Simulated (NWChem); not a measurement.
## MoO3 (charge +1): single-point calculation

- system: MoO3, charge +1, multiplicity 2
- method: HF/def2-TZVP, UHF, core potentials def2-TZVP (NWChem 7.3.0)

The run did not end well. The geometry is that of the parent species in another charge or spin state. The geometry comes from this level: PBE0-D4/def2-TZVP.

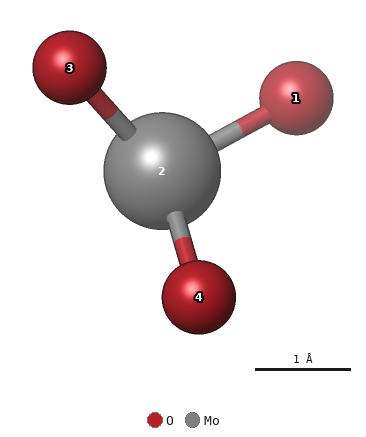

*The structure (ball-and-stick view, seen at a tilt; atoms are numbered from 1 in the order of the input). Sticks mark near contacts.*

Bond lengths as drawn: Mo–O 1.69 Å.

**The input**
```
start test
title "MoO3"
memory total 2200 mb
charge 1

geometry units bohr noautosym nocenter noautoz
O  -1.82925489 -0.28308097  2.38577923
Mo -0.26097118 -0.63589284 -0.37851214
O   2.84781727 -1.14819759  0.16780768
O  -0.65233346  1.95322092 -2.21362518
end

basis spherical bse
O library def2-TZVP
Mo library def2-TZVP
end

ecp bse
Mo library def2-TZVP
end

scf
doublet
uhf
thresh 1e-08
maxiter 80
print low
end

task scf
```

Run on 1 thread of Intel Xeon (Granite Rapids), 16 GiB of memory available, shared host.

Launched with:
```bash
nwchem test.nw > test.out
```

**The program's output**
```
Northwest Computational Chemistry Package (NWChem) 7.3.0
             --------------------------------------------------------

           Job information
           ---------------

    nwchem branch   = 7.3.0
    use scalapack   = T
    input           = test.nw
    prefix          = test.
    data base       = ./test.db
    status          = startup
    nproc           =        1

           Memory information
           ------------------

    heap     =     72089594 doubles =      550.0 Mbytes
    stack    =     72089599 doubles =      550.0 Mbytes
    global   =    144179200 doubles =     1100.0 Mbytes (distinct from heap & stack)
    total    =    288358393 doubles =     2200.0 Mbytes
    verify   = yes
    hardfail = no

           Directory information
           ---------------------

  0 permanent = .
  0 scratch   = .

                                NWChem Input Module
                                -------------------

                                       MoO3
                                       ----

                             Geometry "geometry" -> ""
                             -------------------------

 Output coordinates in a.u. (scale by  1.000000000 to convert to a.u.)

  No.       Tag          Charge          X              Y              Z
 ---- ---------------- ---------- -------------- -------------- --------------
    1 O                    8.0000    -1.82925489    -0.28308097     2.38577923
    2 Mo                  42.0000    -0.26097118    -0.63589284    -0.37851214
    3 O                    8.0000     2.84781727    -1.14819759     0.16780768
    4 O                    8.0000    -0.65233346     1.95322092    -2.21362518

      Atomic Mass
      -----------

      O                 15.994910
      Mo                97.905500

 Effective nuclear repulsion energy (a.u.)     351.8158052364

            Nuclear Dipole moment (a.u.)
            ----------------------------
        X                 Y               Z
 ---------------- ---------------- ----------------
    -8.0309582000   -22.5319604000   -13.1778160400

            XYZ format geometry
            -------------------
     4
 geometry
 O                    -0.96800007    -0.14980001     1.26250009
 Mo                   -0.13810001    -0.33650002    -0.20030001
 O                     1.50700011    -0.60760004     0.08880001
 O                    -0.34520003     1.03360007    -1.17140008

 ==============================================================================
                                internuclear distances
 ------------------------------------------------------------------------------
       center one      |      center two      | atomic units |       a.u.
 ------------------------------------------------------------------------------
    2 Mo               |   1 O                |     3.19770  |     3.19770
    3 O                |   2 Mo               |     3.19773  |     3.19773
    4 O                |   2 Mo               |     3.19755  |     3.19755
 ------------------------------------------------------------------------------
                         number of included internuclear distances:          3
 ==============================================================================

 ==============================================================================
                                 internuclear angles
 ------------------------------------------------------------------------------
        center 1       |       center 2       |       center 3       |  degrees
 ------------------------------------------------------------------------------
    1 O                |   2 Mo               |   3 O                |   110.29
    1 O                |   2 Mo               |   4 O                |   110.29
    3 O                |   2 Mo               |   4 O                |   110.29
 ------------------------------------------------------------------------------
                            number of included internuclear angles:          3
 ==============================================================================

                      Basis "ao basis" -> "" (spherical)
                      -----
  [basis functions not shown]

 Summary of "ao basis" -> "" (spherical)
 ------------------------------------------------------------------------------
       Tag                 Description            Shells   Functions and Types
 ---------------- ------------------------------  ------  ---------------------
 O                         def2-TZVP                11       31   5s3p2d1f
 Mo                        def2-TZVP                14       40   6s4p3d1f

                 ECP       "ecp basis" -> "" (cartesian)
                -----
  [basis functions not shown]

                                 NWChem SCF Module
                                 -----------------

                                       MoO3

  ao basis        = "ao basis"
  functions       =   133
  atoms           =     4
  alpha electrons =    19
  beta  electrons =    18
  charge          =   1.00
  wavefunction    = UHF
  input vectors   = atomic
  output vectors  = ./test.movecs
  use symmetry    = F
  symmetry adapt  = F

 Forming initial guess at       0.1s

 Starting SCF solution at       0.7s

  ga_iter_lsolve: convergence stagnant ... aborting solve
```

**Outcome**

| quantity | value |
| --- | --- |
| outcome | stopped at the time limit |
| basis functions | 133 |
| wall time | 4.1 min |
| peak memory | 0.11 GiB |

**What went wrong**

The run was cut off by its time limit, so the output is incomplete.
